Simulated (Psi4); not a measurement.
**C$_{4}$H$_{6}$F$_{8}$O$_{3}$Ru: single-point calculation (part 2 of 2)**

The same run, continued: C$_{4}$H$_{6}$F$_{8}$O$_{3}$Ru; LRC-wPBEh/def2-SVP, RKS, core potentials def2, ddCOSMO solvent chloroform (Psi4 1.11). The geometry comes from this level: GFN2-xTB.

Geometry of the input (Å):
```
Ru -0.0079  0.0804  -0.0322
O  0.1989  -1.9518  -0.9985
H  -0.5230  -2.5424  -0.7347
H  1.0250  -2.3850  -0.7353
O  -0.2124  2.1047  0.8439
H  -1.0485  2.5356  0.6162
H  0.5147  2.6968  0.6046
O  -0.0875  1.0663  -2.2199
H  -0.8221  0.6392  -2.6746
H  0.7233  0.7917  -2.6628
C  1.5213  -0.3360  1.1922
F  1.7849  -1.6612  1.3636
F  1.6184  0.3019  2.3689
C  1.9699  0.2867  -0.0214
F  2.7295  -0.4651  -0.8823
F  2.5199  1.5371  0.0573
C  -1.4432  -0.6279  1.1716
F  -1.6784  -0.0224  2.3462
F  -1.4466  -1.9791  1.3413
C  -1.9882  -0.1021  -0.0485
F  -2.7716  1.0177  0.0230
F  -2.5764  -0.9851  -0.9185
```

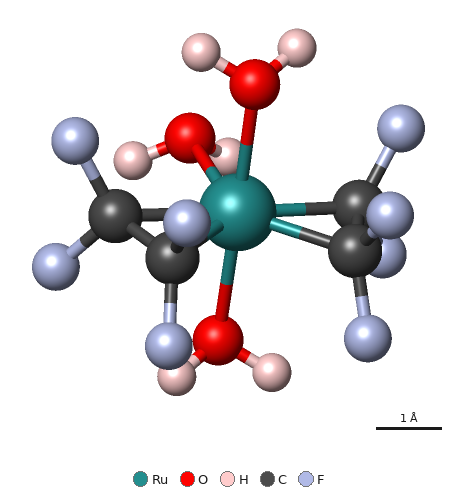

Figure 1. The structure as given in the input (ball-and-stick view, seen at a tilt). Sticks mark near contacts.

Log, continued
```
  SCF Guess: Superposition of Atomic Densities via on-the-fly atomic UHF (no occupation information).

   -------------------------
    Irrep   Nso     Nmo
   -------------------------
     A        271     271
   -------------------------
    Total     271     271
   -------------------------

  ==> Iterations <==

                           Total Energy        Delta E     RMS |[F,P]|

   @DF-RKS iter SAD: -1272.04538623822532   -1.27205e+03   0.00000e+00
   @DF-RKS iter   1: -1272.75688209464874   -7.11496e-01   4.69717e-03 ADIIS/DIIS
   @DF-RKS iter   2: -1271.64758569628066    1.10930e+00   7.70632e-03 ADIIS/DIIS
   @DF-RKS iter   3: -1273.32520708145830   -1.67762e+00   1.35014e-03 ADIIS/DIIS
   @DF-RKS iter   4: -1273.37338216076137   -4.81751e-02   4.61385e-04 ADIIS/DIIS
   @DF-RKS iter   5: -1273.38032130758188   -6.93915e-03   1.09422e-04 ADIIS/DIIS
   @DF-RKS iter   6: -1273.38090509380186   -5.83786e-04   3.48960e-05 DIIS
   @DF-RKS iter   7: -1273.38101475401322   -1.09660e-04   1.72457e-05 DIIS
   @DF-RKS iter   8: -1273.38105556575897   -4.08117e-05   6.86773e-06 DIIS
   @DF-RKS iter   9: -1273.38106453355158   -8.96779e-06   2.79882e-06 DIIS
   @DF-RKS iter  10: -1273.38106584319917   -1.30965e-06   1.44234e-06 DIIS
   @DF-RKS iter  11: -1273.38106628515266   -4.41953e-07   6.53349e-07 DIIS
  Energy and wave function converged.

  ==> Post-Iterations <==

   Electrons on quadrature grid:
      Ntotal   =  141.9998523895 ; deviation = -1.476e-04

    Orbital Energies [Eh]
    ---------------------

    Doubly Occupied:

       1A    -24.774400     2A    -24.774224     3A    -24.773629
       4A    -24.773562     5A    -24.771902     6A    -24.771849
       7A    -24.769130     8A    -24.768994     9A    -19.276396
      10A    -19.276203    11A    -19.261235    12A    -10.398608
      13A    -10.398599    14A    -10.379636    15A    -10.379572
      16A     -3.111446    17A     -1.965598    18A     -1.947534
      19A     -1.945452    20A     -1.338560    21A     -1.337003
      22A     -1.319434    23A     -1.319000    24A     -1.279586
      25A     -1.278790    26A     -1.265704    27A     -1.265522
      28A     -1.144904    29A     -1.142537    30A     -1.133395
      31A     -0.866341    32A     -0.847200    33A     -0.715840
      34A     -0.713609    35A     -0.680211    36A     -0.677298
      37A     -0.668096    38A     -0.662726    39A     -0.655171
      40A     -0.653000    41A     -0.652118    42A     -0.624635
      43A     -0.612920    44A     -0.612231    45A     -0.594983
      46A     -0.578844    47A     -0.567453    48A     -0.562855
      49A     -0.539183    50A     -0.534892    51A     -0.533136
      52A     -0.527166    53A     -0.520479    54A     -0.516951
      55A     -0.516482    56A     -0.508150    57A     -0.505322
      58A     -0.501815    59A     -0.500505    60A     -0.497250
      61A     -0.484948    62A     -0.482633    63A     -0.466532
      64A     -0.456960    65A     -0.453465    66A     -0.371667
      67A     -0.366948    68A     -0.338946    69A     -0.333588
      70A     -0.307524    71A     -0.293596

    Virtual:

      72A      0.030205    73A      0.050646    74A      0.090629
      75A      0.121212    76A      0.130205    77A      0.139823
      78A      0.147581    79A      0.152221    80A      0.175761
      81A      0.187563    82A      0.201946    83A      0.210464
      84A      0.234734    85A      0.247861    86A      0.254023
      87A      0.289606    88A      0.294178    89A      0.313237
      90A      0.322558    91A      0.368165    92A      0.393758
      93A      0.402267    94A      0.426486    95A      0.427866
      96A      0.491079    97A      0.505323    98A      0.521236
      99A      0.540439   100A      0.543666   101A      0.557292
     102A      0.561241   103A      0.570775   104A      0.577198
     105A      0.604384   106A      0.609164   107A      0.629293
     108A      0.658788   109A      0.662855   110A      0.680727
     111A      0.715303   112A      0.725353   113A      0.727336
     114A      0.731133   115A      0.752265   116A      0.754034
     117A      0.767415   118A      0.781330   119A      0.789735
     120A      0.822472   121A      0.857660   122A      0.882830
     123A      0.921545   124A      0.994682   125A      1.032438
     126A      1.051590   127A      1.084560   128A      1.109757
     129A      1.117160   130A      1.130576   131A      1.137296
     132A      1.173774   133A      1.205553   134A      1.215549
     135A      1.221258   136A      1.225967   137A      1.240821
     138A      1.248859   139A      1.272928   140A      1.273973
     141A      1.287768   142A      1.291199   143A      1.354212
     144A      1.374699   145A      1.378261   146A      1.393105
     147A      1.399298   148A      1.401917   149A      1.407063
     150A      1.415922   151A      1.443263   152A      1.457850
     153A      1.470529   154A      1.481717   155A      1.483950
     156A      1.499697   157A      1.502818   158A      1.513594
     159A      1.539222   160A      1.558173   161A      1.559466
     162A      1.567266   163A      1.576160   164A      1.579680
     165A      1.596664   166A      1.618602   167A      1.621625
     168A      1.691218   169A      1.707907   170A      1.721018
     171A      1.737141   172A      1.744715   173A      1.780642
     174A      1.782498   175A      1.795042   176A      1.812785
     177A      1.827326   178A      1.851280   179A      1.864117
     180A      1.896863   181A      1.906803   182A      1.908228
     183A      1.956720   184A      1.965174   185A      1.981554
     186A      2.010290   187A      2.016181   188A      2.022281
     189A      2.050822   190A      2.100091   191A      2.106464
     192A      2.107605   193A      2.148591   194A      2.174414
     195A      2.192416   196A      2.228916   197A      2.230043
     198A      2.265486   199A      2.276285   200A      2.279926
     201A      2.290762   202A      2.298407   203A      2.320064
     204A      2.335568   205A      2.339097   206A      2.349174
     207A      2.363302   208A      2.364041   209A      2.380942
     210A      2.397961   211A      2.432572   212A      2.478674
     213A      2.486919   214A      2.522406   215A      2.615727
     216A      2.953761   217A      2.960711   218A      3.026429
     219A      3.030539   220A      3.034482   221A      3.056153
     222A      3.132067   223A      3.132797   224A      3.132962
     225A      3.135286   226A      3.139732   227A      3.147416
     228A      3.151448   229A      3.152277   230A      3.154960
     231A      3.156973   232A      3.157651   233A      3.158548
     234A      3.163121   235A      3.181283   236A      3.184076
     237A      3.200109   238A      3.210047   239A      3.212426
     240A      3.224530   241A      3.229699   242A      3.231923
     243A      3.243772   244A      3.249435   245A      3.341396
     246A      3.344046   247A      3.352754   248A      3.366393
     249A      3.416962   250A      3.455061   251A      3.477950
     252A      3.484545   253A      3.553740   254A      3.554969
     255A      3.570687   256A      3.589544   257A      3.607975
     258A      3.689130   259A      3.698517   260A      3.774365
     261A      3.790235   262A      3.849624   263A      3.855979
     264A      3.874921   265A      3.895578   266A      3.901944
     267A      3.951156   268A      3.973447   269A      4.017832
     270A      4.024803   271A     45.917782

    Final Occupation by Irrep:
              A
    DOCC [    71 ]
    NA   [    71 ]
    NB   [    71 ]

  @DF-RKS Final Energy: -1273.38106628515266

   => Energetics <=

    Nuclear Repulsion Energy =           1669.2134523655906833
    One-Electron Energy =               -5130.2135941603200990
    Two-Electron Energy =                2290.2754110573309845
    DFT Exchange-Correlation Energy =    -102.6378441704005269
    Empirical Dispersion Energy =           0.0000000000000000
    VV10 Nonlocal Energy =                  0.0000000000000000
    DD Solvation Energy =                 -0.0184913773535180
    Total Energy =                      -1273.3810662851526558

Computation Completed

Properties will be evaluated at   0.000000,   0.000000,   0.000000 [a0]

Properties computed using the SCF density matrix

 Multipole Moments:

 ------------------------------------------------------------------------------------
     Multipole            Electronic (a.u.)      Nuclear  (a.u.)        Total (a.u.)
 ------------------------------------------------------------------------------------

 L = 1.  Multiply by 2.5417464519 to convert [e a0] to [Debye]
 Dipole X            :         -0.5656315            0.5318104           -0.0338211
 Dipole Y            :          6.4167997           -5.8943726            0.5224272
 Dipole Z            :        -10.8996298            8.4797871           -2.4198427
 Magnitude           :                                                    2.4758256

 ------------------------------------------------------------------------------------

	total time  =        215 seconds =       3.58 minutes

  Variable Map:
  ----------------------------------------------------------------------------
  "CURRENT ENERGY"              =>   -1273.381066285153
  "CURRENT REFERENCE ENERGY"    =>   -1273.381066285153
  "DD SOLVATION ENERGY"         =>      -0.018491377354
  "DFT FUNCTIONAL TOTAL ENERGY" =>   -1273.362574907799
  "DFT TOTAL ENERGY"            =>   -1273.362574907799
  "DFT VV10 ENERGY"             =>       0.000000000000
  "DFT XC ENERGY"               =>    -102.637844170401
  "GRID ELECTRONS ALPHA"        =>      70.999926194750
  "GRID ELECTRONS BETA"         =>      70.999926194750
  "GRID ELECTRONS TOTAL"        =>     141.999852389500
  "NUCLEAR REPULSION ENERGY"    =>    1669.213452365591
  "ONE-ELECTRON ENERGY"         =>   -5130.213594160320
  "PCM POLARIZATION ENERGY"     =>       0.000000000000
  "PE ENERGY"                   =>       0.000000000000
  "SCF ITERATION ENERGY"        =>   -1273.381066285153
  "SCF ITERATIONS"              =>      11.000000000000
  "SCF TOTAL ENERGY"            =>   -1273.381066285153
  "TWO-ELECTRON ENERGY"         =>    2290.275411057331
  "XC GRID RADIAL POINTS"       =>      75.000000000000
  "XC GRID SPHERICAL POINTS"    =>     302.000000000000
  "XC GRID TOTAL POINTS"        =>  460122.000000000000

  Array Variable Map:
  ----------------------------------------------------------------------------
  "CURRENT DIPOLE"              =>      -0.033821141597 ... -2.419842651321 1 by 3
  "SCF DIPOLE"                  =>      -0.033821141597 ... -2.419842651321 1 by 3
  "SCF TOTAL ENERGIES"          =>   -1272.045386238225 ... -1273.381066285153 1 by 12

    Psi4 run time: 0:03:35.85
```

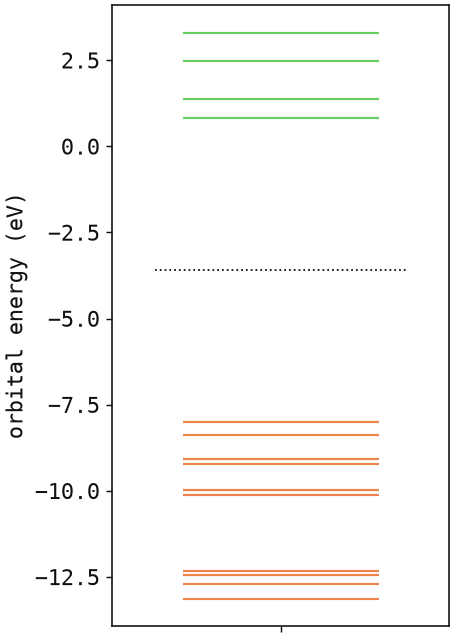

Figure 2. Orbital energies near the frontier; the dotted line parts filled from empty levels, and levels within 0.02 eV of each other stand side by side. Highest filled −7.99 eV, lowest empty 0.82 eV, 8.81 eV apart.

Key numbers

| quantity | value |
| --- | --- |
| outcome | converged |
| total energy | −1273.381066 hartree |
| solvation energy | −0.018491 hartree |
| basis functions | 271 |
| HOMO | −7.99 eV |
| LUMO | 0.82 eV |
| dipole moment | 6.29 D |
| wall time | 3.6 min |
| peak memory | 3.1 GiB |

Hardware used: one thread of Intel Xeon Platinum 8488C (Sapphire Rapids). The host was shared with other jobs.
